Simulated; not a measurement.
GeH4O: geometry relaxation

The run: geometry relaxation of GeH4O. Method and program: RKS PBE-D4/def2-SVP.

The input holds or restrains some coordinates. It belongs to a series of runs on one base structure; here: pulled along the bonds that form and break, towards end B. Figures and captions count atoms from 1; the log counts them from 0 in places.

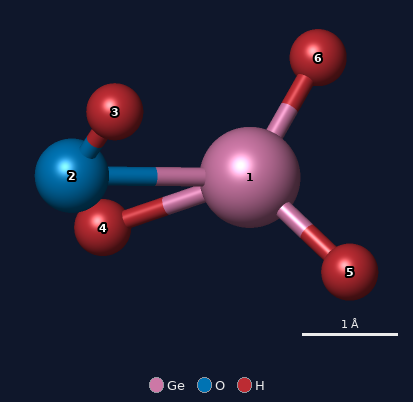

The input geometry (ball-and-stick view, seen at a tilt; atoms are numbered from 1 in the order of the input). Sticks mark near contacts. Bond lengths as drawn: Ge–H 1.55 to 1.75 Å, Ge–O 1.97 Å and H–O 1.01 Å.

### Input file
```yaml
crystal:
  periodic: [false, false, false]
  atoms:
    - { symbol: Ge, position_ang: [0.0, 0.0, 0.0] }
    - { symbol: O, position_ang: [1.1168, 0.0, 1.6228] }
    - { symbol: H, position_ang: [0.2072, -0.2814, 1.96] }
    - { symbol: H, position_ang: [1.7092, 0.0, 0.376] }
    - { symbol: H, position_ang: [-0.73, 1.2648, -0.5162] }
    - { symbol: H, position_ang: [-0.73, -1.2648, -0.5162] }
basis:
  gaussian: { orbitals: def2-SVP }
hamiltonian:
  xc: pbe
  dispersion: d4
relax:
  f_tol: 0.15
  max_steps: 25
  restrain:
    - { distance: [1, 3], at: 1.01, k: 30.0 }
    - { distance: [0, 1], at: 2.97, k: 30.0 }
    - { distance: [0, 3], at: 2.75, k: 30.0 }
```

Run as:
```bash
dft run input.yaml --threads 1 --pin off --max-ram 2048MiB --backend cpu --events-out ev --progress --plain --runs-dir out
```

### Log
```
The last accepted step is kept in [file] (removed where the run ends without a failure and the disk answers)
Engine: dft, aarch64-unknown-linux-gnu
Functional definition: PBE
  parameter kappa = 0.804
  parameter beta = 0.06672455060314922
  exchange = pbe_x(kappa = kappa, mu = beta*pi^2/3)
  correlation = pbe_c(beta = beta)
726 factors; their error is unknown
mean field evaluation 1: about -58600.0227 eV, gradient 6.0e1 eV
mean field evaluation 2: about -58511.5144 eV, gradient 1.9e2 eV
mean field evaluation 4: about -58605.0398 eV, gradient 2.3e1 eV
mean field evaluation 8: about -58606.7125 eV, gradient 2.4e-1 eV
mean field evaluation 16: about -58606.6718 eV, gradient 1.1e-4 eV
mean field -58606.67184924 eV, -2153.7554654306 hartree, gradient 5.4e-5 eV, S^2 0.000000; 0 other end points of the search recorded, 0 dependent functions left out
the calculation of the forces begins
reference -58606.67187853 eV, -2153.7554665072 hartree; 22, 22 occupied and 44, 44 virtual orbitals, 726 factors
relax step   1: F+E_penalty+E_count = -58606.73441918 eV  Δ(F+E_penalty+E_count) = +0.000e0 eV  max|allowed force component| = 3.549e0 eV/Å  E_restraint = 32.05700861 eV  max|allowed force component, restraints' pulls added| = 4.292e1 eV/Å  Δτ_max = 0.0000 Å  (26 SCF iters, accepted)
  distance O 1 - H 3 = 1.3804 Å
  distance Ge 0 - O 1 = 1.9700 Å
  distance Ge 0 - H 3 = 1.7501 Å
these checks for a lower state are left out or cut short: starts, cluster_reference, orbital_swaps, neighbouring_geometries, increment
726 factors; their error is unknown
mean field -58605.90708289 eV, -2153.7273607858 hartree, gradient 1.6e-5 eV, S^2 0.000000; 0 other end points of the search recorded, 0 dependent functions left out
[... from here on the field's lines of each further geometry are left out, up to the last ...]
relax step   2: F+E_penalty+E_count = -58605.98016115 eV  Δ(F+E_penalty+E_count) = +7.543e-1 eV  max|allowed force component| = 5.300e0 eV/Å  E_restraint = 17.95611091 eV  max|allowed force component, restraints' pulls added| = 2.861e1 eV/Å  Δτ_max = 0.1950 Å  (34 SCF iters, accepted)
relax step   3: F+E_penalty+E_count = -58605.23746568 eV  Δ(F+E_penalty+E_count) = +7.427e-1 eV  max|allowed force component| = 5.575e0 eV/Å  E_restraint = 7.61509940 eV  max|allowed force component, restraints' pulls added| = 1.664e1 eV/Å  Δτ_max = 0.1949 Å  (36 SCF iters, accepted)
relax step   4: F+E_penalty+E_count = -58605.63058812 eV  Δ(F+E_penalty+E_count) = -3.931e-1 eV  max|allowed force component| = 5.173e0 eV/Å  E_restraint = 1.49158598 eV  max|allowed force component, restraints' pulls added| = 8.784e0 eV/Å  Δτ_max = 0.1947 Å  (36 SCF iters, accepted)
relax step   5: F+E_penalty+E_count = -58607.20756240 eV  Δ(F+E_penalty+E_count) = -1.577e0 eV  max|allowed force component| = 4.318e0 eV/Å  E_restraint = 0.03729120 eV  max|allowed force component, restraints' pulls added| = 3.001e0 eV/Å  Δτ_max = 0.1937 Å  (34 SCF iters, accepted)
relax step   6: F+E_penalty+E_count = -58608.40292849 eV  Δ(F+E_penalty+E_count) = -1.195e0 eV  max|allowed force component| = 2.808e0 eV/Å  E_restraint = 0.01963440 eV  max|allowed force component, restraints' pulls added| = 3.541e0 eV/Å  Δτ_max = 0.1995 Å  (31 SCF iters, accepted)
relax step   7: F+E_penalty+E_count = -58609.12313303 eV  Δ(F+E_penalty+E_count) = -7.202e-1 eV  max|allowed force component| = 1.628e0 eV/Å  E_restraint = 0.10840622 eV  max|allowed force component, restraints' pulls added| = 3.377e0 eV/Å  Δτ_max = 0.1945 Å  (31 SCF iters, accepted)
relax step   8: F+E_penalty+E_count = -58609.26065764 eV  Δ(F+E_penalty+E_count) = -1.375e-1 eV  max|allowed force component| = 1.221e0 eV/Å  E_restraint = 0.02849485 eV  max|allowed force component, restraints' pulls added| = 1.821e0 eV/Å  Δτ_max = 0.2000 Å  (27 SCF iters, accepted)
relax step   9: F+E_penalty+E_count = -58609.33335794 eV  Δ(F+E_penalty+E_count) = -7.270e-2 eV  max|allowed force component| = 7.667e-1 eV/Å  E_restraint = 0.01958329 eV  max|allowed force component, restraints' pulls added| = 1.122e0 eV/Å  Δτ_max = 0.1925 Å  (29 SCF iters, accepted)
relax step  10: F+E_penalty+E_count = -58609.35411823 eV  Δ(F+E_penalty+E_count) = -2.076e-2 eV  max|allowed force component| = 9.906e-1 eV/Å  E_restraint = 0.01700834 eV  max|allowed force component, restraints' pulls added| = 2.413e-1 eV/Å  Δτ_max = 0.1506 Å  (28 SCF iters, accepted)
relax step  11: F+E_penalty+E_count = -58609.34962271 eV  Δ(F+E_penalty+E_count) = +4.496e-3 eV  max|allowed force component| = 9.797e-1 eV/Å  E_restraint = 0.01486584 eV  max|allowed force component, restraints' pulls added| = 1.971e-1 eV/Å  Δτ_max = 0.0847 Å  (27 SCF iters, rejected (line search))
the calculation of the forces begins
reference -58609.29003974 eV, -2153.8516821570 hartree; 22, 22 occupied and 44, 44 virtual orbitals, 726 factors
relax step  12: F+E_penalty+E_count = -58609.35499222 eV  Δ(F+E_penalty+E_count) = -8.740e-4 eV  max|allowed force component| = 1.003e0 eV/Å  E_restraint = 0.01376931 eV  max|allowed force component, restraints' pulls added| = 1.056e-2 eV/Å  Δτ_max = 0.0424 Å  (25 SCF iters, accepted)
  distance O 1 - H 3 = 0.9918 Å
  distance Ge 0 - O 1 = 2.9465 Å
  distance Ge 0 - H 3 = 2.7559 Å
```

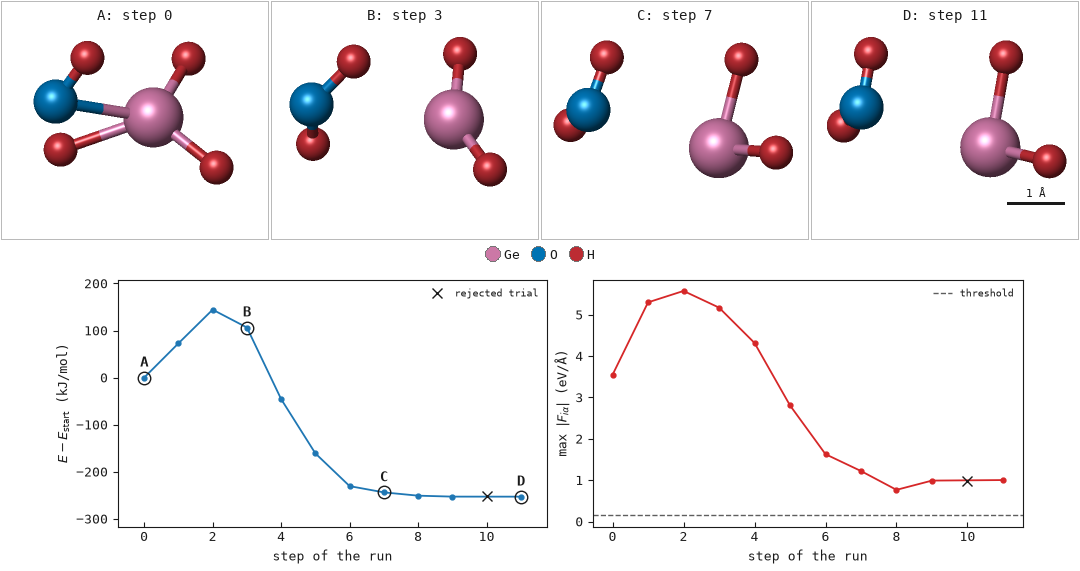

Frames of the restrained relaxation (ball-and-stick view, seen at a tilt) above the curves, on which the letters mark them (the first geometry is step 0 here and step 1 in the log).

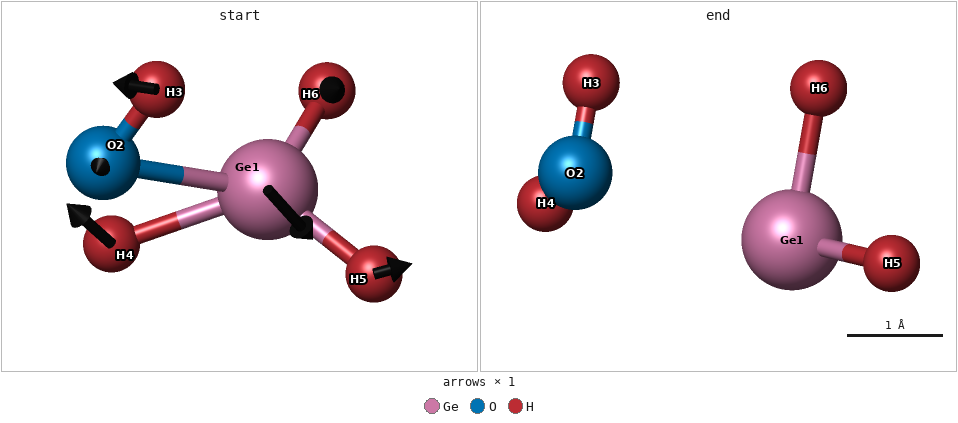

Before (left) and after (right) the restrained relaxation, at one scale (ball-and-stick view, seen at a tilt). The black arrows give the displacements, at true length. After 11 geometry steps the energy has fallen by 252.8 kJ/mol. The largest force component goes from 3.5 to 1 eV/Å. The line search rejected the trial step at point 10 (counted from 0) and went back. Ge1 moves most after the best rigid fit: 0.95 Å. By element the largest moves are Ge 0.95 Å, H 0.75 Å, O 0.23 Å. Among the contacts that change: Ge1–H4 1.750 → 2.756 Å, Ge1–O2 1.970 → 2.946 Å, O2–H4 1.380 → 0.992 Å, Ge1–H6 1.549 → 1.619 Å. New bonds form: O2–H4 (1.38 → 0.99 Å). Bonds break: Ge1–H4 (1.75 → 2.76 Å), Ge1–O2 (1.97 → 2.95 Å). Among the angles that change: H5–Ge1–H6 109.5° → 90.5°. (Atoms are counted from 1 in the order of the input.)

```
726 factors; their error is unknown
mean field -58609.29001004 eV, -2153.8516810652 hartree, gradient 2.0e-5 eV, S^2 0.000000; 1 other end points of the search recorded, 0 dependent functions left out
the calculation of the forces begins
reference -58609.29003974 eV, -2153.8516821570 hartree; 22, 22 occupied and 44, 44 virtual orbitals, 726 factors
Total energy: -58609.35502193 eV, -2153.8540702081 hartree
Atom 0 at    -0.078615     0.092013    -0.934130 Å, force     0.189566     0.043130     0.509148 eV/Å
Atom 1 at     1.235868     0.197950     1.700763 Å, force     0.025470    -0.214001    -1.003468 eV/Å
Atom 2 at     0.739699    -0.598765     1.976271 Å, force    -0.000304    -0.009784     0.007558 eV/Å
Atom 3 at     1.853371    -0.164272     1.014330 Å, force    -0.219475     0.180177     0.491299 eV/Å
Atom 4 at    -1.182171     1.218851    -0.623413 Å, force     0.001975     0.000383    -0.003887 eV/Å
Atom 5 at    -0.994953    -1.027177    -0.207421 Å, force     0.002768     0.000094    -0.000651 eV/Å
Dipole moment:     0.169188    -0.337189     0.101153 e Å
```

### Trajectory as extended XYZ (Å, eV, eV/Å), 12 frames, from step=1 to step=12
```
6
Properties=species:S:1:pos:R:3:forces:R:3 step=1 energy=-58606.73442
Ge    0.0000    0.0000    0.0000    3.3809   0.5866  -3.3567
O     1.1168    0.0000    1.6228   -3.5486  -0.1101   3.1353
H     0.2072   -0.2814    1.9600    1.7349  -0.1348   1.6435
H     1.7092    0.0000    0.3760   -1.1247  -0.2865  -3.0472
H    -0.7300    1.2648   -0.5162   -0.2656   0.1965   0.7890
H    -0.7300   -1.2648   -0.5162   -0.1770  -0.2517   0.8361
6
Properties=species:S:1:pos:R:3:forces:R:3 step=2 energy=-58605.98016
Ge   -0.1493    0.0032   -0.1254    5.2996   0.2989  -1.0229
O     1.1751   -0.0032    1.6695   -2.8162   0.0756   0.8745
H     0.2262   -0.2798    1.9680    2.2328  -0.0199   0.2801
H     1.7981   -0.0018    0.4465   -2.6294  -0.4113  -0.9501
H    -0.7389    1.2750   -0.5164   -1.1017   1.5320   0.3774
H    -0.7381   -1.2749   -0.5159   -0.9850  -1.4753   0.4410
6
Properties=species:S:1:pos:R:3:forces:R:3 step=3 energy=-58605.23747
Ge   -0.2877    0.0056   -0.2625    5.5752   0.0217  -0.7059
O     1.2599   -0.0040    1.7042   -1.6196   0.0455  -0.4384
H     0.2547   -0.2773    1.9588    3.0228   0.2395  -1.0160
H     1.8524   -0.0069    0.5569   -3.4377  -0.4881   1.4751
H    -0.7540    1.2970   -0.5161   -1.8301   2.8272   0.3051
H    -0.7520   -1.2958   -0.5150   -1.7106  -2.6458   0.3801
6
Properties=species:S:1:pos:R:3:forces:R:3 step=4 energy=-58605.63059
Ge   -0.3924    0.0063   -0.4267    5.1725  -0.0476  -1.2975
O     1.3534   -0.0034    1.7232   -1.2493  -0.1528  -1.0208
H     0.3080   -0.2717    1.9278    3.6912   0.5026  -1.5635
H     1.8772   -0.0164    0.7162   -3.3056  -0.4549   2.6206
H    -0.7880    1.3456   -0.5081   -2.1899   2.7287   0.6074
H    -0.7849   -1.3416   -0.5061   -2.1190  -2.5760   0.6538
6
Properties=species:S:1:pos:R:3:forces:R:3 step=5 energy=-58607.20756
Ge   -0.3778    0.0072   -0.6198    4.3180   0.0489  -1.8117
O     1.3908    0.0002    1.7442   -1.2593   0.1265   0.5075
H     0.3978   -0.2635    1.8778    2.5591   0.2385  -1.1795
H     1.8804   -0.0325    0.8660   -1.7323  -0.4581   0.5383
H    -0.8610    1.4168   -0.4724   -1.9600   0.7944   0.9481
H    -0.8571   -1.4095   -0.4694   -1.9256  -0.7501   0.9972
6
Properties=species:S:1:pos:R:3:forces:R:3 step=6 energy=-58608.40293
Ge   -0.2449    0.0265   -0.7673    2.7558   0.1530  -1.0492
O     1.3788    0.1217    1.7582   -1.5486  -0.4478  -0.4428
H     0.4653   -0.3720    1.9017    2.8079   0.6796  -0.9940
H     1.9268   -0.1030    0.9309   -1.6143  -0.3797   1.1433
H    -0.9882    1.3495   -0.4759   -1.2083   0.1607   0.6060
H    -0.9647   -1.3040   -0.4213   -1.1926  -0.1657   0.7367
6
Properties=species:S:1:pos:R:3:forces:R:3 step=7 energy=-58609.12313
Ge   -0.1091    0.0557   -0.9034    0.1860   0.1312   0.3292
O     1.3371    0.2116    1.7417   -0.0705  -1.0225  -1.6285
H     0.5741   -0.4231    1.9117    1.2730   0.4329  -0.3919
H     1.9415   -0.1948    1.0105   -1.4788   0.4291   1.6131
H    -1.1183    1.2576   -0.4576    0.0235  -0.3939  -0.0203
H    -1.0521   -1.1884   -0.3764    0.0668   0.4233   0.0985
6
Properties=species:S:1:pos:R:3:forces:R:3 step=8 energy=-58609.26066
Ge   -0.0415    0.0858   -0.9522   -0.1301   0.1184   0.5817
O     1.3020    0.2163    1.7084   -0.0366  -0.6770  -1.2214
H     0.6510   -0.4893    1.9548    0.5691   0.2644  -0.2326
H     1.9057   -0.2122    1.0255   -0.7600   0.2975   0.9871
H    -1.1899    1.1186   -0.5024    0.1479   0.2702  -0.1434
H    -1.0541   -1.0005   -0.3078    0.2096  -0.2735   0.0286
6
Properties=species:S:1:pos:R:3:forces:R:3 step=9 energy=-58609.33336
Ge   -0.0881    0.0980   -0.9560    0.1330   0.0464   0.5325
O     1.2583    0.2179    1.6762   -0.7667  -0.6982  -0.2017
H     0.7707   -0.5500    2.0928    0.5547   0.7160  -0.5376
H     1.8407   -0.2040    1.0082    0.0126  -0.0728   0.2287
H    -1.1834    1.2191   -0.5791    0.0288  -0.0445  -0.0269
H    -1.0250   -1.0624   -0.3157    0.0377   0.0532   0.0050
6
Properties=species:S:1:pos:R:3:forces:R:3 step=10 energy=-58609.35412
Ge   -0.0791    0.0882   -0.9551    0.1733  -0.0150   0.6029
O     1.2148    0.2027    1.6830   -0.0242  -0.4510  -0.9906
H     0.7172   -0.5977    1.9672    0.1488   0.2194  -0.1085
H     1.8405   -0.1630    1.0026   -0.2884   0.1895   0.5763
H    -1.1557    1.2222   -0.5905   -0.0329   0.0004  -0.0177
H    -0.9644   -1.0337   -0.1809    0.0233   0.0568  -0.0625
6
Properties=species:S:1:pos:R:3:forces:R:3 step=11 energy=-58609.34962 accepted=F
Ge   -0.0732    0.1245   -0.9122    0.2316   0.1318   0.3571
O     1.2902    0.2008    1.6972   -0.0660  -0.2223  -0.9797
H     0.6909   -0.5197    1.9763    0.0220  -0.0499   0.0405
H     1.8582   -0.2445    1.0176   -0.1984   0.2111   0.4710
H    -1.2309    1.2033   -0.6066    0.0427  -0.0292   0.0228
H    -0.9619   -1.0459   -0.2460   -0.0318  -0.0416   0.0882
6
Properties=species:S:1:pos:R:3:forces:R:3 step=12 energy=-58609.35499
Ge   -0.0786    0.0920   -0.9341    0.1896   0.0431   0.5091
O     1.2359    0.1979    1.7008    0.0255  -0.2140  -1.0035
H     0.7397   -0.5988    1.9763   -0.0003  -0.0098   0.0076
H     1.8534   -0.1643    1.0143   -0.2195   0.1802   0.4913
H    -1.1822    1.2189   -0.6234    0.0020   0.0004  -0.0039
H    -0.9950   -1.0272   -0.2074    0.0028   0.0001  -0.0007
```

### Key numbers

```json
{"quantity": "outcome", "value": "converged under the restraints of the input"}
{"quantity": "total energy", "value": "−58609.3550 eV"}
{"quantity": "mean-field energy", "value": "−58609.2900 eV"}
{"quantity": "largest force (length of the vector) at the end, held atoms and coordinates included", "value": "1.026 eV/Å"}
{"quantity": "hardware", "value": "1 thread of Arm Neoverse V2, 24 GiB of memory available, shared host"}
{"quantity": "wall time", "value": "15 s"}
{"quantity": "peak memory", "value": "0.11 GiB"}
```
